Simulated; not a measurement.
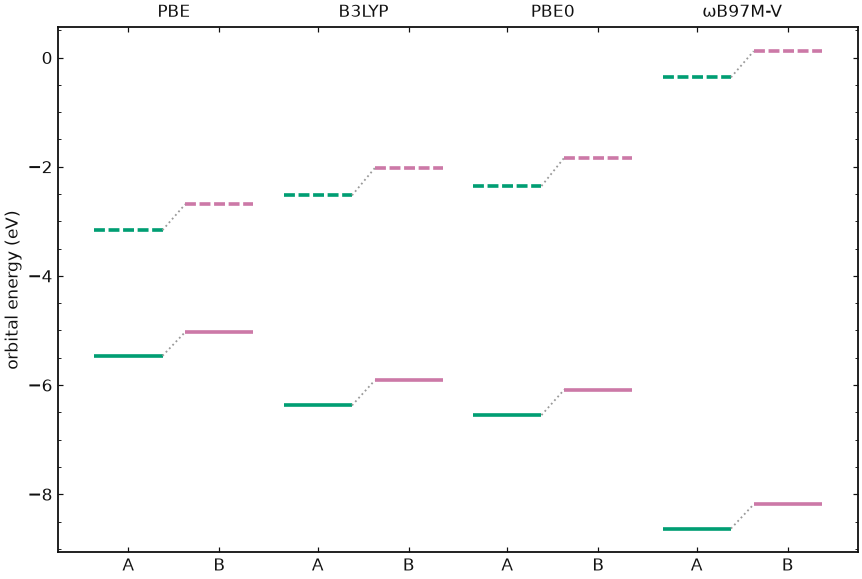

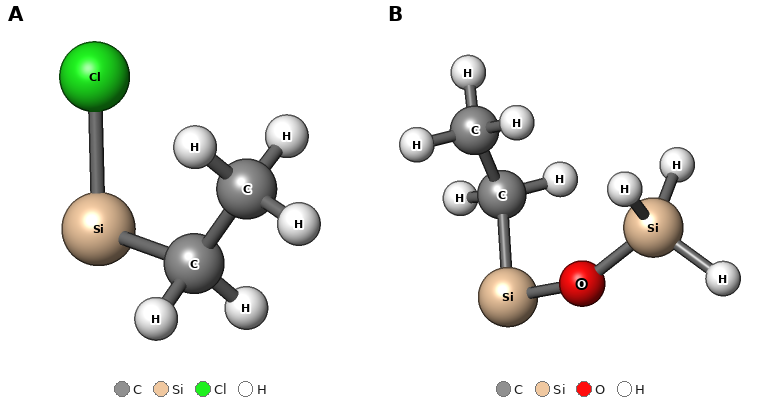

One change: A, C₂H₅ClSi (SMILES CC[Si]Cl), becomes B, C₂H₈OSi₂ (SMILES CC[Si]O[SiH3]). Cl on Si is replaced by SiH₃O (bound through O). HOMO (solid) and LUMO (dashed) computed in def2-TZVPP at PBE0-D4/def2-TZVP geometries, both minima by their frequencies, gas phase. Empty levels above zero depend strongly on the basis.

### What does the change do to HOMO and LUMO?

PBE: the HOMO rises by 0.44 eV, the LUMO rises by 0.47 eV, and the separation goes from 2.30 to 2.34 eV. B3LYP: the HOMO rises by 0.46 eV, the LUMO rises by 0.50 eV, and the separation goes from 3.85 to 3.89 eV. PBE0: the HOMO rises by 0.47 eV, the LUMO rises by 0.52 eV, and the separation goes from 4.20 to 4.25 eV. ωB97M-V: the HOMO rises by 0.44 eV, the LUMO rises by 0.48 eV, and the separation goes from 8.27 to 8.30 eV.

### Do the functionals agree on the effect?

They agree on the direction for both levels; the HOMO shift lies between 0.44 and 0.47 eV and the LUMO shift between 0.47 and 0.52 eV, while the separations themselves differ by up to 6.0 eV between functionals.

Note: one conformer of each flexible molecule.
